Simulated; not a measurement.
# H2InO with multiplicity 2: molecular dynamics, part 2 of 2

Aim: follow the molecule's vibrations and see whether its bonds hold. The start is relaxed first. Runs: 150 steps of 0.5 fs under a Langevin thermostat at 500 K; 150 steps of 0.5 fs at constant energy, with velocities drawn for 1000 K. SMILES of the start: [OH][InH].

UHF/def2-SVP. Earlier steps stand in the parts before.

## Step 6: Positions and forces

Extended XYZ, with forces in eV/Å:

```xyz
4
time_fs=9.5 T=283 dE=0.0293
O    -0.323   -0.964    0.288   -0.586    0.441   -0.479
In    0.583    0.758   -0.093    0.231    0.134    0.019
H     0.009   -1.728    0.704    0.406   -0.513    0.418
H    -0.226    1.822   -1.255   -0.051   -0.061    0.042
4
time_fs=19.0 T=226 dE=0.0368
O    -0.392   -0.926    0.257   -0.516    0.264   -0.396
In    0.595    0.755   -0.096    0.248    0.223   -0.046
H    -0.074   -1.717    0.636    0.308   -0.423    0.358
H    -0.057    1.773   -1.399   -0.040   -0.064    0.084
4
time_fs=28.0 T=276 dE=0.0316
O    -0.471   -0.906    0.221    0.334   -0.597    0.222
In    0.603    0.755   -0.100   -0.106   -0.073   -0.136
H    -0.112   -1.686    0.642   -0.276    0.665   -0.221
H    -0.014    1.679   -1.493    0.048    0.005    0.135
4
time_fs=37.5 T=304 dE=0.0388
O    -0.541   -0.890    0.146    0.690   -0.137    0.418
In    0.612    0.757   -0.101   -0.476   -0.336   -0.228
H    -0.196   -1.573    0.718   -0.348    0.381   -0.313
H    -0.006    1.639   -1.517    0.134    0.091    0.123
4
time_fs=47.0 T=203 dE=0.0377
O    -0.592   -0.875    0.088    0.557    0.739   -0.095
In    0.617    0.757   -0.104   -0.582   -0.462   -0.212
H    -0.339   -1.441    0.795   -0.090   -0.334    0.218
H     0.115    1.691   -1.527    0.115    0.058    0.089
4
time_fs=56.0 T=184 dE=0.0170
O    -0.600   -0.860    0.040    0.280    0.456   -0.034
In    0.612    0.754   -0.109   -0.189   -0.476    0.265
H    -0.529   -1.357    0.838   -0.032   -0.139    0.029
H     0.296    1.800   -1.460   -0.059    0.159   -0.260
4
time_fs=65.5 T=103 dE=0.0303
O    -0.598   -0.835    0.006   -0.156    0.175   -0.420
In    0.603    0.752   -0.118    0.166    0.208    0.088
H    -0.729   -1.311    0.805    0.064   -0.153    0.265
H     0.440    1.894   -1.481   -0.074   -0.231    0.067
4
time_fs=75.0 T=110 dE=0.0335
O    -0.604   -0.807   -0.023   -0.372   -0.171   -0.332
In    0.600    0.755   -0.130    0.389    0.269    0.360
H    -0.804   -1.263    0.774    0.069   -0.104    0.198
H     0.514    1.819   -1.515   -0.086    0.006   -0.226
```

Reading of run 1. Against a set 500 K the second half averages 163 K, going from 304 to 110 K over that half. The bonds all hold.

## Step 7: Run 2

150 steps of 0.5 fs at constant energy, with velocities drawn for 1000 K, from the relaxed start.

The input, input.yaml:

```yaml
crystal:
  periodic: [false, false, false]
  atoms:
    - { symbol: O, position_ang: [-0.263974, -1.006399, 0.30895] }
    - { symbol: In, position_ang: [0.57283, 0.763064, -0.094266] }
    - { symbol: H, position_ang: [0.199754, -1.656115, 0.81283] }
    - { symbol: H, position_ang: [-0.45301, 1.83915, -1.047814] }
magnetization:
  spin_polarized: true
  initial_magnetization: 1
basis:
  gaussian: { orbitals: def2-SVP }
hamiltonian:
  xc: hf
md:
  timestep: 0.5
  n_steps: 150
  ensemble: nve
  temperature: 1000.0
  initial_velocities: maxwell_boltzmann
  seed: 698685
```

On the command line:

```console
$ dft run input.yaml --threads 1 --pin off --max-ram 2048MiB --backend cpu --events-out ev --progress --plain --runs-dir out
```

Log, cut to the lines that bear on the results:

```text
Warning: RAYON_NUM_THREADS=1 ignored (pool sized by the plan → 1); use --threads N
[...]
Functional definition: HF
[...]
617 factors; integrals over basis functions are off by at most 2.6e-4 eV
[...]
mean field -7215.06756397 eV, -265.1488424273 hartree, gradient 1.9e-5 eV, S^2 0.765763; 0 other end points of the search recorded, 0 dependent functions left out
[...]
reference -7215.06756397 eV, -265.1488424273 hartree; 16, 15 occupied and 34, 35 virtual orbitals, 617 factors
md step     0: t =     0.00 fs  T =  1000.0 K  F+E_penalty+E_count = -7215.06756397 eV  E_kin = 0.258520 eV  conserved = -7214.80904397 eV  (49 SCF iters)
[...]
md step    19: t =     9.50 fs  T =   675.1 K  F+E_penalty+E_count = -7214.98241399 eV  E_kin = 0.174526 eV  conserved = -7214.80788780 eV  (44 SCF iters)
[...]
md step    38: t =    19.00 fs  T =   513.1 K  F+E_penalty+E_count = -7214.94072916 eV  E_kin = 0.132647 eV  conserved = -7214.80808216 eV  (45 SCF iters)
[...]
md step    57: t =    28.50 fs  T =   702.1 K  F+E_penalty+E_count = -7214.99022672 eV  E_kin = 0.181497 eV  conserved = -7214.80872950 eV  (42 SCF iters)
[...]
md step    74: t =    37.00 fs  T =   187.6 K  F+E_penalty+E_count = -7214.85591671 eV  E_kin = 0.048501 eV  conserved = -7214.80741556 eV  (46 SCF iters)
md step    75: t =    37.50 fs  T =   199.6 K  F+E_penalty+E_count = -7214.85874690 eV  E_kin = 0.051600 eV  conserved = -7214.80714730 eV  (46 SCF iters)
```

## Step 8: The output, continued: dynamics from the start

Output, continued, cut to the lines that bear on the results:

```text
md step    76: t =    38.00 fs  T =   258.2 K  F+E_penalty+E_count = -7214.87406547 eV  E_kin = 0.066739 eV  conserved = -7214.80732684 eV  (47 SCF iters)
[...]
md step    94: t =    47.00 fs  T =   310.4 K  F+E_penalty+E_count = -7214.88817188 eV  E_kin = 0.080254 eV  conserved = -7214.80791825 eV  (28 SCF iters)
[...]
md step   112: t =    56.00 fs  T =   317.6 K  F+E_penalty+E_count = -7214.89007060 eV  E_kin = 0.082096 eV  conserved = -7214.80797509 eV  (31 SCF iters)
[...]
md step   130: t =    65.00 fs  T =   499.0 K  F+E_penalty+E_count = -7214.93680133 eV  E_kin = 0.129006 eV  conserved = -7214.80779488 eV  (43 SCF iters)
[...]
md step   148: t =    74.00 fs  T =   526.2 K  F+E_penalty+E_count = -7214.94376085 eV  E_kin = 0.136024 eV  conserved = -7214.80773678 eV  (41 SCF iters)
[...]
md step   149: t =    74.50 fs  T =   494.2 K  F+E_penalty+E_count = -7214.93578184 eV  E_kin = 0.127755 eV  conserved = -7214.80802706 eV  (44 SCF iters)
[...]
md step   150: t =    75.00 fs  T =   456.8 K  F+E_penalty+E_count = -7214.92638305 eV  E_kin = 0.118081 eV  conserved = -7214.80830226 eV  (83 SCF iters)
Total energy: -7214.92638305 eV, -265.1436541244 hartree
Atom 0 at    -0.246415    -0.990192     0.299609 Å, force    -0.193589    -0.715101     0.523195 eV/Å
Atom 1 at     0.574249     0.758706    -0.096148 Å, force    -0.537646     1.162724    -0.527055 eV/Å
Atom 2 at    -0.009351    -1.551980     1.029221 Å, force    -0.019894     0.218401    -0.399729 eV/Å
Atom 3 at    -0.684186     1.974224    -0.901562 Å, force     0.751129    -0.666023     0.403588 eV/Å
Dipole moment:     0.443876     0.118829     0.238956 e Å
```

It took 88 s on 1 thread of Arm Neoverse V2, shared host; peak memory 0.1 GiB.

## Step 9: The trajectory

The trajectory, every 8 steps (energies from step 0):

```
time (fs)  T (K)  potential energy change (meV/atom)  total energy change (meV/atom)
      0.0   1000                                 0.0                            0.00
      4.0    418                                37.9                            0.27
      8.0    831                                10.9                            0.00
     12.0    396                                39.2                            0.17
     16.0    195                                52.2                            0.20
     20.0    682                                20.6                            0.06
     24.0    366                                41.2                            0.20
     28.0    648                                22.8                            0.04
     32.0    606                                25.6                            0.16
     36.0    233                                49.8                            0.21
     40.0    599                                26.1                            0.18
     44.0    650                                22.7                            0.06
     48.0    448                                35.9                            0.23
     52.0    812                                12.3                            0.08
     56.0    318                                44.4                            0.27
     60.0    534                                30.3                            0.18
     64.0    739                                17.0                            0.09
     68.0    299                                45.6                            0.28
     72.0    780                                14.3                            0.13
     75.0    457                                35.3                            0.19
```

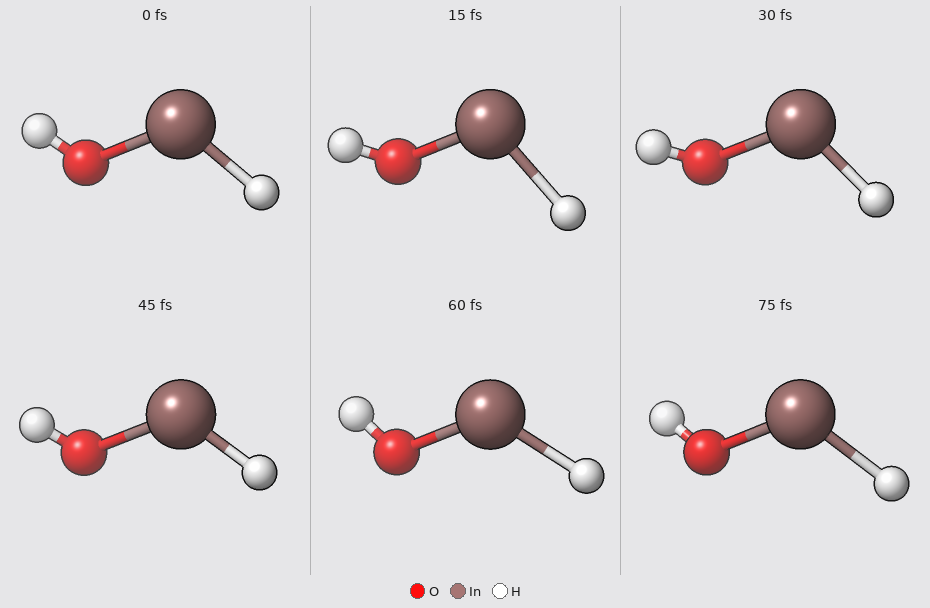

The system at six times, viewed from a chosen angle. Sticks join atoms within a bonding distance in each frame.

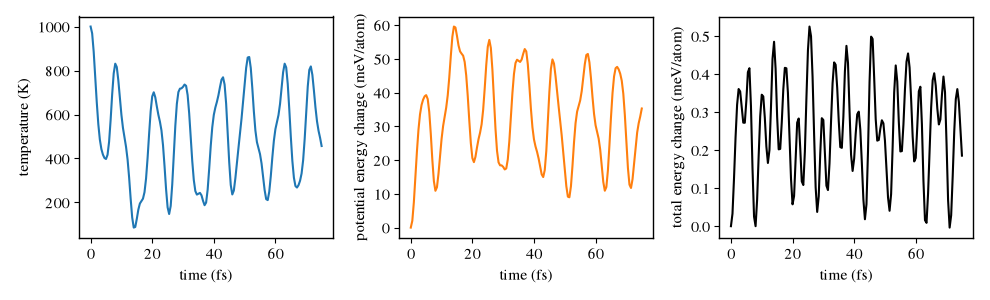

Time series of the run, each on its own scale.

## Step 10: Frames from the trajectory

Positions (Å) and forces (eV/Å):

```xyz
4
time_fs=9.5 T=675 dE=0.0851
O    -0.257   -0.967    0.311    0.479   -2.234    0.683
In    0.573    0.760   -0.092   -0.063    0.924   -0.536
H     0.210   -1.762    0.621   -0.769    1.384   -0.431
H    -0.568    1.681   -1.167    0.352   -0.075    0.283
4
time_fs=19.0 T=513 dE=0.1268
O    -0.261   -0.971    0.322    0.334   -1.696    0.290
In    0.574    0.761   -0.091   -0.400    0.876   -0.749
H     0.198   -1.802    0.484   -0.519    1.031   -0.065
H    -0.603    1.656   -1.243    0.585   -0.210    0.524
4
time_fs=28.0 T=648 dE=0.0910
O    -0.273   -1.008    0.336   -0.088    0.440   -0.210
In    0.574    0.766   -0.094    0.439   -0.881    0.619
H     0.201   -1.808    0.461    0.227   -0.220    0.183
H    -0.409    1.650   -1.138   -0.578    0.661   -0.593
4
time_fs=37.5 T=200 dE=0.2088
O    -0.282   -1.040    0.342   -0.777    2.266   -0.726
In    0.575    0.768   -0.095   -0.901   -0.036   -0.533
H     0.243   -1.763    0.544    1.095   -1.483    0.507
H    -0.457    1.947   -1.266    0.582   -0.747    0.752
4
time_fs=47.0 T=310 dE=0.1794
O    -0.277   -1.035    0.334   -0.093    1.032   -0.477
In    0.572    0.767   -0.097    0.970   -1.975    1.344
H     0.294   -1.680    0.698    0.290   -0.386    0.269
H    -0.218    1.863   -0.987   -1.166    1.329   -1.137
4
time_fs=56.0 T=318 dE=0.1775
O    -0.260   -1.003    0.314    0.433   -0.642    0.575
In    0.571    0.759   -0.095   -0.337    1.216   -0.639
H     0.279   -1.574    0.868   -0.609    0.401   -0.536
H    -0.406    2.148   -1.066    0.513   -0.976    0.600
4
time_fs=65.5 T=389 dE=0.1594
O    -0.243   -0.977    0.298    0.216   -1.794    1.556
In    0.570    0.757   -0.096    1.399   -0.095    0.554
H     0.149   -1.526    1.003   -0.688    0.867   -1.341
H    -0.362    1.897   -0.839   -0.926    1.022   -0.769
4
time_fs=75.0 T=457 dE=0.1412
O    -0.246   -0.990    0.300   -0.194   -0.715    0.523
In    0.574    0.759   -0.096   -0.538    1.163   -0.527
H    -0.009   -1.552    1.029   -0.020    0.218   -0.400
H    -0.684    1.974   -0.902    0.751   -0.666    0.404
```

Reading of run 2. The temperature starts at 1000 K and averages 529 K in the second half, where it ranges from 200 to 862 K. About half is expected from a start at a minimum: kinetic energy passes into potential energy until both shares match. The total energy strays from its start by at most 0.52 meV/atom, 1.6 % of the mean kinetic energy, which is good for a step of 0.5 fs. The bonding pattern survives the run.

## Step 11: Summary of results

This closing draws on all 2 parts.

| quantity | value |
| --- | --- |
| relaxation of the start | 8 moves, 7.116 eV lower |
| run 1: length | 150 steps of 0.5 fs |
| run 1: temperature, first and last step | 375 and 110 K |
| run 1: temperature, second half | mean 163 K, from 60 to 304 K |
| run 1: potential energy, second half | +9 meV/atom from this run's first step |
| run 1: bonds formed or broken | 0 |
| run 2: length | 150 steps of 0.5 fs |
| run 2: temperature, first and last step | 1000 and 457 K |
| run 2: temperature, second half | mean 529 K, from 200 to 862 K |
| run 2: potential energy, second half | +31 meV/atom from this run's first step |
| run 2: largest change of the total energy | 0.52 meV/atom |
| run 2: bonds formed or broken | 0 |

**Reading.** Mean temperatures of the second halves: 163 K, 529 K. No bond formed or broke in any run. 75 fs on 4 atoms is far too short and small for converged averages. The nuclei move classically, without zero-point motion, which matters most for hydrogen.
